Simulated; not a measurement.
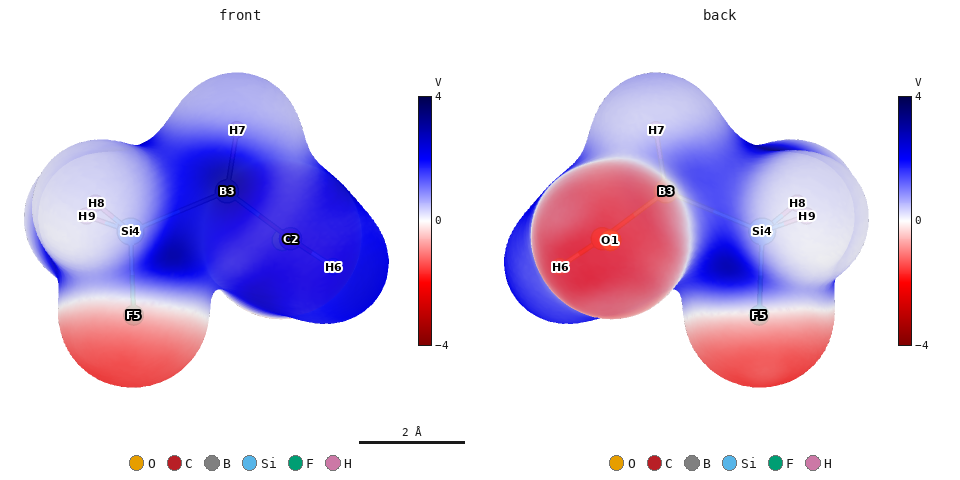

CH4BFOSi (SMILES O=CB[SiH2]F). The electrostatic potential painted on the density surface at 0.004 e/bohr³, seen from the front and from behind; red is negative and blue positive.

Geometry: PBE0-D4/def2-TZVP.

Level of theory: isolated molecule in a Gaussian basis; Hartree-Fock.

```xyz
9

O    -0.7895    0.7804    1.7038
C    -0.1283    1.4421    0.9104
B     0.6281    0.1887    0.4958
Si   -0.0772   -1.0076   -0.9450
F    -1.3608   -0.3492   -1.6597
H    -0.2624    2.5250    0.7785
H     1.6087   -0.0849    1.1217
H     0.9640   -1.2026   -1.9919
H    -0.4942   -2.3381   -0.4309
```

Where is the surface potential most negative and most positive?

Answer. The most negative region (about −1.6 V) lies over O1, the most positive (about +2.9 V) over B3 and Si4. O1 is a likely acceptor of a hydrogen bond.

How polar is the molecule by this calculation?

Answer. Its dipole moment is 2.83 D.

Cost: the run behind this (9 atoms in its input) took 4.8 s of wall time on one thread of Arm Neoverse V1. Launch command: `dft run job.yaml --threads 1 --pin off --max-ram 2610MiB --events-out events.jsonl --progress --plain --runs-dir runs`. The host was shared, so the time is rough. The program was a development build.
